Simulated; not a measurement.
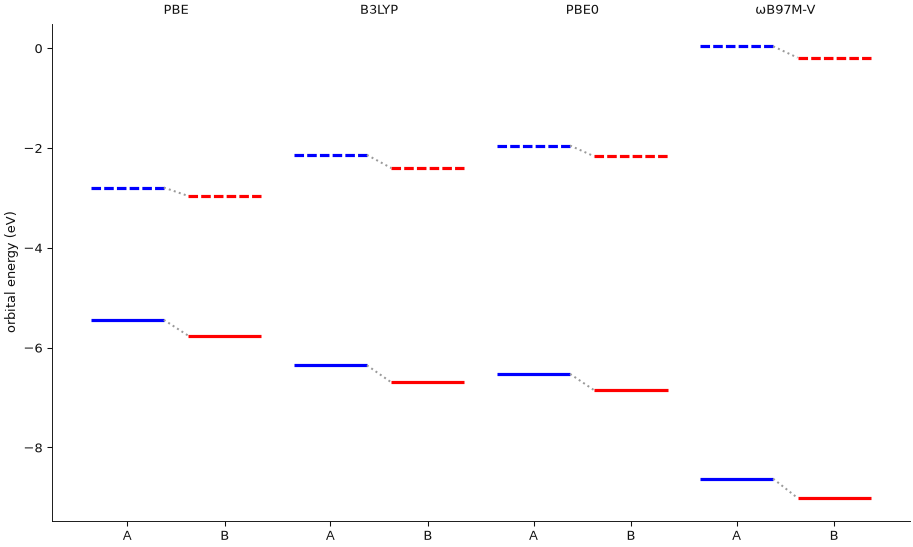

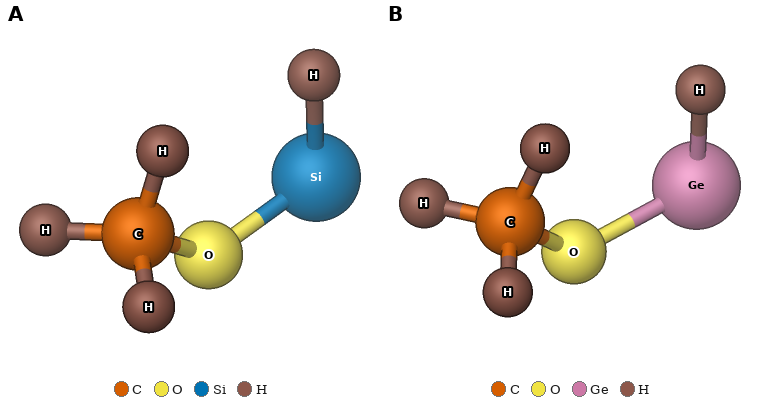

One change: A, CH₄OSi (SMILES CO[SiH]), becomes B, CH₄GeO (SMILES C[O][GeH]). SiH on O is replaced by GeH. HOMO (solid) and LUMO (dashed) computed in def2-TZVPP at PBE0-D4/def2-TZVP geometries, both minima by their frequencies, gas phase. Empty levels above zero depend strongly on the basis.

**What does the change do to HOMO and LUMO?**

PBE: the HOMO falls by 0.32 eV, the LUMO falls by 0.17 eV, and the separation goes from 2.65 to 2.80 eV. B3LYP: the HOMO falls by 0.34 eV, the LUMO falls by 0.26 eV, and the separation goes from 4.22 to 4.29 eV. PBE0: the HOMO falls by 0.33 eV, the LUMO falls by 0.22 eV, and the separation goes from 4.58 to 4.69 eV. ωB97M-V: the HOMO falls by 0.38 eV, the LUMO falls by 0.23 eV, and the separation goes from 8.66 to 8.82 eV.

**Do the functionals agree on the effect?**

They agree on the direction for both levels; the HOMO shift lies between −0.38 and −0.32 eV and the LUMO shift between −0.26 and −0.17 eV, while the separations themselves differ by up to 6.0 eV between functionals.
